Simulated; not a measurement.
**H$_{2}$O: geometry relaxation**

H$_{2}$O (molecule in a box, 3 atoms in the cell), computed with DFT PBE, scalar-relativistic, plane waves, PAW, no spin polarisation.

It belongs to a series of runs on one base structure; here: gas reference in a box. Figures and captions count atoms from 1; the log counts them from 0 in places.

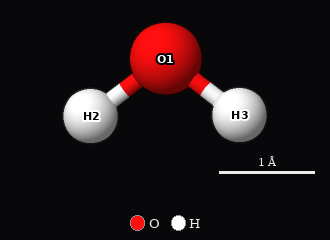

*The structure as given in the input (ball-and-stick view of the molecule without its box, seen at an oblique angle; atoms are numbered from 1 in the order of the input).*

Bond lengths as drawn: H–O 0.99 to 1.00 Å.

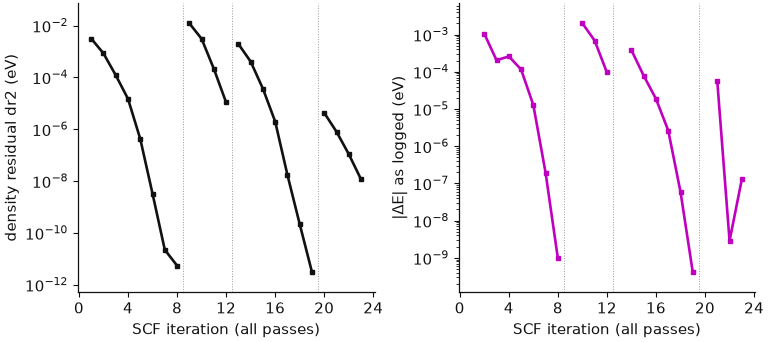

*Convergence of the self-consistent field: density residual dr2 and size of the energy change against the SCF iteration. The dotted lines part the SCF passes of the relaxation: geometry steps, rejected trials and re-solves on a re-selected basis.*

The passes take 8, 4, 7 and 4 iterations.

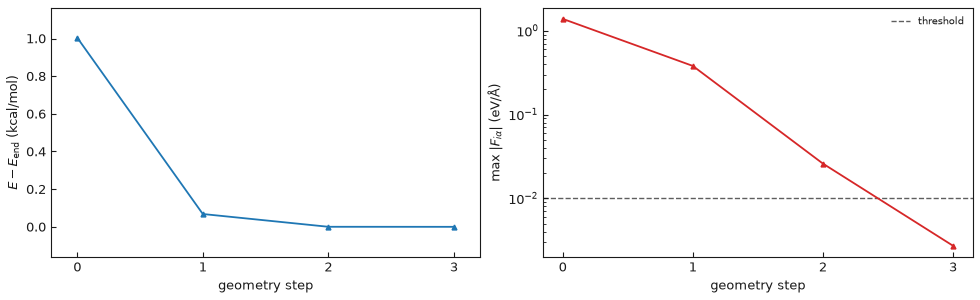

*Progress of the relaxation, step by step (the first geometry is step 0 here and step 1 in the log).*

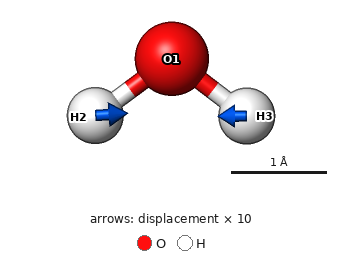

*The starting structure with the displacements as blue arrows, magnified 10 times (ball-and-stick view of the molecule without its box, seen at a tilt). The two geometries are laid on each other by the best rigid fit.*

Over 3 geometry steps the energy falls by 1.00 kcal/mol. Largest force component: 1.4 eV/Å at the start, 0.0027 eV/Å at the end. The largest move after the best rigid fit is that of H2, 0.035 Å. By element the largest moves are H 0.035 Å, O 0.005 Å. Among the contacts that change: O1–H2 1.004 → 0.970 Å, O1–H3 0.992 → 0.970 Å. Among the angles that change: H2–O1–H3 106.1° → 104.0°. (Atoms are counted from 1 in the order of the input.)

These pictures come from the run below.

**The input**
```yaml
crystal:
  lattice:
    - [14.0, 0.0, 0.0]
    - [0.0, 14.5, 0.0]
    - [0.0, 0.0, 15.0]
  atoms:
    - { symbol: O, position: [0.5018605159, 0.5215357502, 0.5003087187] }
    - { symbol: H, position: [0.4430756149, 0.4819313445, 0.4991264741] }
    - { symbol: H, position: [0.5569243851, 0.4784642498, 0.5008735259] }
  symmetry: { detect: false }
basis:
  ecutwfc: 420
kpoints:
  mp_grid: { grid: [1, 1, 1] }
hamiltonian:
  xc: pbe
scf:
  occupations: { method: gaussian, width: 0.005 }
output:
  forces: true
  eigenvalues: true
relax:
  adjacent_minimum: "off"
  f_tol: 0.01
  max_steps: 120
```

Command:
```bash
dft run input.yaml --threads 4 --pin off --max-ram 11264MiB --backend cpu --events-out ev --progress --plain --runs-dir out
```

**The program's output**
```
Engine: dft, aarch64-unknown-linux-gnu
Pseudopotentials: kind: paw
Pseudopotential: O, paw, valence charge 6, recommended cutoff 420 eV (normal), O.paw
Pseudopotential: H, paw, valence charge 1, recommended cutoff 420 eV (normal), H.paw
Functional definition: PBE
  parameter kappa = 0.804
  parameter beta = 0.06672455060314922
  exchange = pbe_x(kappa = kappa, mu = beta*pi^2/3)
  correlation = pbe_c(beta = beta)
Crystal: 3 atoms, lattice volume = 3045.000 Å³
Basis set: ecut = 420 eV, 59533 PW (Γ), exchange–correlation on 192×200×216 points (8 copies of the dense FFT grid, shifted against one another)
Bands: 8, of which v1, the nominal top of the filled ones, is band 4 counted from 1 (3 counted from 0)
Symmetry: 1 space group operations
k-points: 1
Non-local potential: O, projectors of the file, l = 0: 2, l = 1: 2, l = 2: 1
Non-local potential: H, projectors of the file, l = 0: 2, l = 1: 1
PAW form: soft (Blöchl's): semilocal exchange-correlation on the pseudo side does not see the compensation charge
PAW one-centre angular grid: O, 110 points (default); XC on 64 Gauss nodes
PAW one-centre angular grid: H, 110 points (default); XC on 64 Gauss nodes
Initial density: superposition of atomic densities (neutral atoms: chi_scale 0, normalization atom), corrected by the library's trained network
Initial wavefunctions: pseudopotential atomic-orbital guess
Functional: x = pbe(κ = 0.804, μ = 0.2195149727645171), c = pbe(β = 0.06672455060314922)
SCF iter   1: F=—  HF=-599.175732 eV  |F-HF|=—  |Δ(HF+E_count)|=         —  Δρ=2.38e-4  dr2=3.14e-3  ethr=1.77e-3  ⟨swp⟩=10.0  Hψ=98  notcnv=0
preconditioner: auto → Resta (q_TF=auto, 1.013 Å⁻¹)  ε∞=1.0  [insulator: Δε(μ)=6.094 eV  Ē_g=9.689 eV  σ=0.005 eV  W_gap=1.00  n_scr=56 (ndim 8)  ℏωp=1.6 eV  f_vac=0.948  D(μ)=0.00/eV (n_scr^D=0)  ε∞_Penn≈1.0  vacuum switching on, ρ_ref=6.8e-3 e/Å³]
SCF iter   2: F=—  HF=-599.176795 eV  |F-HF|=—  |Δ(HF+E_count)|=   1.06e-3  Δρ=2.07e-4  dr2=8.40e-4  ethr=3.93e-5  ⟨swp⟩=5.0  Hψ=30  notcnv=0
SCF iter   3: F=—  HF=-599.176998 eV  |F-HF|=—  |Δ(HF+E_count)|=   2.04e-4  Δρ=4.42e-5  dr2=1.21e-4  ethr=1.05e-5  ⟨swp⟩=6.0  Hψ=23  notcnv=0  defer=1
SCF iter   4: F=—  HF=-599.177257 eV  |F-HF|=—  |Δ(HF+E_count)|=   2.59e-4  Δρ=1.65e-5  dr2=1.48e-5  ethr=1.51e-6  ⟨swp⟩=9.0  Hψ=37  notcnv=0
SCF iter   5: F=—  HF=-599.177374 eV  |F-HF|=—  |Δ(HF+E_count)|=   1.16e-4  Δρ=3.22e-6  dr2=4.18e-7  ethr=3.12e-8  ⟨swp⟩=9.0  Hψ=75  notcnv=0
iter 6 did not close the SCF: its close was put off until two iterations running show no level that it waits for move by more than its bar (scf_convergence_deferred on its scf_iter line)
SCF iter   6: F=-599.177387 eV  HF=-599.177386 eV  |F-HF|=1.93e-7  |Δ(HF+E_count)|=   1.28e-5  Δρ=4.02e-7  dr2=3.24e-9  ethr=5.23e-9  ⟨swp⟩=7.0  Hψ=67  notcnv=0
iter 7 did not close the SCF: its close was put off until two iterations running show no level that it waits for move by more than its bar (scf_convergence_deferred on its scf_iter line)
SCF iter   7: F=-599.177387 eV  HF=-599.177387 eV  |F-HF|=9.76e-10  |Δ(HF+E_count)|=   1.93e-7  Δρ=4.77e-8  dr2=2.21e-11  ethr=4.05e-11  ⟨swp⟩=6.0  Hψ=55  notcnv=0
SCF iter   8: F=-599.177387 eV  HF=-599.177387 eV  |F-HF|=3.18e-12  |Δ(HF+E_count)|=  9.74e-10  Δρ=1.56e-8  dr2=5.43e-12  ethr=1.00e-12  ⟨swp⟩=3.0  Hψ=39  notcnv=0
SCF 1 converged in 8 iterations: F = -599.177387 eV  dr2 = 5.43e-12
  greatest PAW one-centre occupation: 0.866 electrons in one spin orbital (limit 2), on the O atom at site 0 (counted from 0), in its partial waves of l = 0
relax step   1: F+E_penalty+E_count = -599.17738666 eV  Δ(F+E_penalty+E_count) = +0.000e0 eV  max|allowed force component| = 1.385e0 eV/Å  Δτ_max = 0.0000 Å  (8 SCF iters, dr2 threshold 2.50e-6 eV, accepted)
Initial density: handed on by an earlier stage of this run
Initial wavefunctions: those handed on with the density
iter 1 solved again at ethr=1.37e-4 eV; its pass at ethr=3.10e-3 eV (dr2=1.10e-2 eV) is discarded
SCF iter   1: F=—  HF=-599.220564 eV  |F-HF|=—  |Δ(HF+E_count)|=         —  Δρ=7.98e-4  dr2=1.22e-2  ethr=1.37e-4  ⟨swp⟩=3.0  Hψ=48  notcnv=0
preconditioner: auto → Resta (q_TF=auto, 1.013 Å⁻¹)  ε∞=1.0  [insulator: Δε(μ)=6.318 eV  Ē_g=9.916 eV  σ=0.005 eV  W_gap=1.00  n_scr=56 (ndim 8)  ℏωp=1.6 eV  f_vac=0.965  D(μ)=0.00/eV (n_scr^D=0)  ε∞_Penn≈1.0  vacuum switching on, ρ_ref=7.1e-3 e/Å³]
SCF iter   2: F=—  HF=-599.218559 eV  |F-HF|=—  |Δ(HF+E_count)|=   2.01e-3  Δρ=3.98e-4  dr2=3.08e-3  ethr=1.37e-4  ⟨swp⟩=3.0  Hψ=18  notcnv=0
SCF iter   3: F=—  HF=-599.217868 eV  |F-HF|=—  |Δ(HF+E_count)|=   6.90e-4  Δρ=1.41e-4  dr2=2.13e-4  ethr=3.85e-5  ⟨swp⟩=4.0  Hψ=16  notcnv=0
SCF iter   4: F=-599.217972 eV  HF=-599.217964 eV  |F-HF|=7.60e-6  |Δ(HF+E_count)|=   9.59e-5  Δρ=3.03e-5  dr2=1.08e-5  ethr=1.25e-6  ⟨swp⟩=7.0  Hψ=69  notcnv=0
SCF 2 converged in 4 iterations: F = -599.217972 eV  dr2 = 1.08e-5
  greatest PAW one-centre occupation: 0.868 electrons in one spin orbital (limit 2), on the O atom at site 0 (counted from 0), in its partial waves of l = 0
relax step   2: F+E_penalty+E_count = -599.21797183 eV  Δ(F+E_penalty+E_count) = -4.059e-2 eV  max|allowed force component| = 3.800e-1 eV/Å  Δτ_max = 0.0269 Å  (4 SCF iters, dr2 threshold 1.00e-4 eV, accepted)
SCF iter   1: F=—  HF=-599.221350 eV  |F-HF|=—  |Δ(HF+E_count)|=         —  Δρ=3.22e-4  dr2=1.94e-3  ethr=1.68e-4  ⟨swp⟩=4.0  Hψ=35  notcnv=0
preconditioner: auto → Resta (q_TF=auto, 1.013 Å⁻¹)  ε∞=1.0  [insulator: Δε(μ)=6.291 eV  Ē_g=9.902 eV  σ=0.005 eV  W_gap=1.00  n_scr=56 (ndim 8)  ℏωp=1.6 eV  f_vac=0.965  D(μ)=0.00/eV (n_scr^D=0)  ε∞_Penn≈1.0  vacuum switching on, ρ_ref=7.1e-3 e/Å³]
SCF iter   2: F=—  HF=-599.220970 eV  |F-HF|=—  |Δ(HF+E_count)|=   3.80e-4  Δρ=1.48e-4  dr2=4.07e-4  ethr=2.42e-5  ⟨swp⟩=3.0  Hψ=27  notcnv=0
SCF iter   3: F=—  HF=-599.220891 eV  |F-HF|=—  |Δ(HF+E_count)|=   7.83e-5  Δρ=5.84e-5  dr2=3.65e-5  ethr=5.08e-6  ⟨swp⟩=2.0  Hψ=15  notcnv=0
iter 4 did not close the SCF: its close was put off until two iterations running show no level that it waits for move by more than its bar (scf_convergence_deferred on its scf_iter line)
SCF iter   4: F=-599.220913 eV  HF=-599.220910 eV  |F-HF|=2.59e-6  |Δ(HF+E_count)|=   1.88e-5  Δρ=1.45e-5  dr2=1.97e-6  ethr=1.13e-7  ⟨swp⟩=13.0  Hψ=62  notcnv=0
iter 5 did not close the SCF: its close was put off until two iterations running show no level that it waits for move by more than its bar (scf_convergence_deferred on its scf_iter line)
SCF iter   5: F=-599.220913 eV  HF=-599.220913 eV  |F-HF|=5.89e-8  |Δ(HF+E_count)|=   2.64e-6  Δρ=1.29e-6  dr2=1.71e-8  ethr=2.46e-8  ⟨swp⟩=8.0  Hψ=55  notcnv=0
iter 6 did not close the SCF: its close was put off until two iterations running show no level that it waits for move by more than its bar (scf_convergence_deferred on its scf_iter line)
SCF iter   6: F=-599.220913 eV  HF=-599.220913 eV  |F-HF|=4.01e-10  |Δ(HF+E_count)|=   5.94e-8  Δρ=1.31e-7  dr2=2.17e-10  ethr=2.14e-10  ⟨swp⟩=4.0  Hψ=40  notcnv=0
SCF iter   7: F=-599.220913 eV  HF=-599.220913 eV  |F-HF|=9.21e-12  |Δ(HF+E_count)|=  4.14e-10  Δρ=1.37e-8  dr2=3.05e-12  ethr=2.72e-12  ⟨swp⟩=1.0  Hψ=22  notcnv=0
SCF 3 converged in 7 iterations: F = -599.220913 eV  dr2 = 3.05e-12
  greatest PAW one-centre occupation: 0.869 electrons in one spin orbital (limit 2), on the O atom at site 0 (counted from 0), in its partial waves of l = 0
relax step   3: F+E_penalty+E_count = -599.22091293 eV  Δ(F+E_penalty+E_count) = -2.941e-3 eV  max|allowed force component| = 2.596e-2 eV/Å  Δτ_max = 0.0090 Å  (7 SCF iters, dr2 threshold 9.03e-6 eV, accepted)
SCF iter   1: F=—  HF=-599.220979 eV  |F-HF|=—  |Δ(HF+E_count)|=         —  Δρ=1.56e-5  dr2=4.26e-6  ethr=1.10e-6  ⟨swp⟩=2.0  Hψ=32  notcnv=0
preconditioner: auto → Resta (q_TF=auto, 1.013 Å⁻¹)  ε∞=1.0  [insulator: Δε(μ)=6.241 eV  Ē_g=9.870 eV  σ=0.005 eV  W_gap=1.00  n_scr=56 (ndim 8)  ℏωp=1.6 eV  f_vac=0.965  D(μ)=0.00/eV (n_scr^D=0)  ε∞_Penn≈1.0  vacuum switching on, ρ_ref=7.1e-3 e/Å³]
SCF iter   2: F=—  HF=-599.220924 eV  |F-HF|=—  |Δ(HF+E_count)|=   5.51e-5  Δρ=7.03e-6  dr2=7.97e-7  ethr=5.33e-8  ⟨swp⟩=2.0  Hψ=24  notcnv=0
SCF iter   3: F=—  HF=-599.220924 eV  |F-HF|=—  |Δ(HF+E_count)|=   2.86e-9  Δρ=3.07e-6  dr2=1.09e-7  ethr=9.96e-9  ⟨swp⟩=2.0  Hψ=11  notcnv=0
SCF iter   4: F=-599.220924 eV  HF=-599.220924 eV  |F-HF|=4.61e-8  |Δ(HF+E_count)|=   1.29e-7  Δρ=1.05e-6  dr2=1.16e-8  ethr=1.25e-9  ⟨swp⟩=9.0  Hψ=49  notcnv=0
SCF 4 converged in 4 iterations: F = -599.220924 eV  dr2 = 1.16e-8
relax step   4: F+E_penalty+E_count = -599.22092370 eV  Δ(F+E_penalty+E_count) = -1.076e-5 eV  max|allowed force component| = 2.717e-3 eV/Å  Δτ_max = 0.0006 Å  (4 SCF iters, accepted)
SCF converged after 4 iterations
Free energy (F): -599.220924 eV
Harris-Foulkes:  -599.220924 eV  (|F-HF|=4.61e-8)
Internal energy: -599.220924 eV  (E = F + TS)
E sigma→0 (E₀):  -599.220924 eV
Fermi energy:    -4.066709 eV
--- Per-component energies (eV) ---
  E_band       = -109.534511
  E_kinetic    = 202.139821
  E_local      = -1191.001291  (includes V_loc(G=0)·N_el)
  E_nonlocal   = 51.643527
  E_hartree    = 490.484208
  E_xc         = -90.561778
  E_vxc        = -115.658821  (∫ρ·V_xc dr)
  E_paw        = -159.629005  (= ΣΔE_a)
  E_vpaw       = -37.626989  (= ΣTr[D̂ρ^β])
  E_aug_tail   = -0.000062  (compensation charges beyond the density's cutoff)
  E_ewald      = 97.703657
  E_smearing   = -0.000000  (= −TS)
  E_closure    = -0.000000  (closes the sum)
  Σ components = -599.220924   (vs F -599.220924, Δ=0.00e0)
--- Forces (eV/Å), atoms counted from 1 ---
  atom   1  O     -0.00270672     0.00021709    -0.00002990
  atom   2  H      0.00138591     0.00102815    -0.00002447
  atom   3  H      0.00135230    -0.00124032     0.00005483
  max |Σ_I F_I| component: 3.15e-5 eV/Å
--- Band table (eV) ---
  k-point 0: bands = ["-25.2462", "-13.0289", "-9.3038", "-7.1883", "-0.9451", "0.1328", "0.4164", "0.5314"]
--- Relaxed structure (4 steps of the walk, 4 accepted, 0 SCFs on fresh bases) ---
  F+E_penalty+E_count = -599.22092370 eV   max|allowed force component| = 2.717e-3 eV/Å
  atoms:
    - { symbol: O, position: [0.5015705913370548, 0.5213922936870365, 0.5003032779618105] }
    - { symbol: H, position: [0.44559560206147397, 0.4820350089251355, 0.49916619392342304] }
    - { symbol: H, position: [0.5546943225014713, 0.47850404188782797, 0.5008392468147665] }
```

**Trajectory as extended XYZ (Å, eV, eV/Å), 4 frames, from step=1 to step=4**
```
3
Lattice="14.0000 0.0000 0.0000 0.0000 14.5000 0.0000 0.0000 0.0000 15.0000" Properties=species:S:1:pos:R:3:forces:R:3 step=1 energy=-599.17739
O     7.0260    7.5623    7.5046   -0.4189  -1.1709  -0.0152
H     6.2031    6.9880    7.4869    1.3847   0.6868   0.0278
H     7.7969    6.9377    7.5131   -0.9658   0.4841  -0.0127
3
Lattice="14.0000 0.0000 0.0000 0.0000 14.5000 0.0000 0.0000 0.0000 15.0000" Properties=species:S:1:pos:R:3:forces:R:3 step=2 energy=-599.21797
O     7.0231    7.5615    7.5046   -0.1314  -0.3541  -0.0047
H     6.2300    6.9887    7.4873    0.3797   0.2125   0.0078
H     7.7730    6.9378    7.5127   -0.2493   0.1422  -0.0031
3
Lattice="14.0000 0.0000 0.0000 0.0000 14.5000 0.0000 0.0000 0.0000 15.0000" Properties=species:S:1:pos:R:3:forces:R:3 step=3 energy=-599.22091
O     7.0218    7.5603    7.5045    0.0157   0.0148   0.0004
H     6.2390    6.9895    7.4875   -0.0260  -0.0126  -0.0006
H     7.7652    6.9382    7.5126    0.0103  -0.0021   0.0002
3
Lattice="14.0000 0.0000 0.0000 0.0000 14.5000 0.0000 0.0000 0.0000 15.0000" Properties=species:S:1:pos:R:3:forces:R:3 step=4 energy=-599.22092
O     7.0220    7.5602    7.5045   -0.0027   0.0002   0.0000
H     6.2383    6.9895    7.4875    0.0014   0.0010   0.0000
H     7.7657    6.9383    7.5126    0.0014  -0.0012   0.0001
```

**Summary**

```csv
quantity,value
outcome,converged
electrons treated,8
free energy,−599.2209 eV
Fermi energy,−4.067 eV
gap on the k-point mesh,6.24 eV
final volume,3045.00 Å³
largest force (length of the vector) at the end,0.003 eV/Å
hardware,"4 threads of Arm Neoverse V2, 24 GiB of memory available, shared host"
wall time,9.2 s (CPU time 34 s)
peak memory,1.3 GiB
```
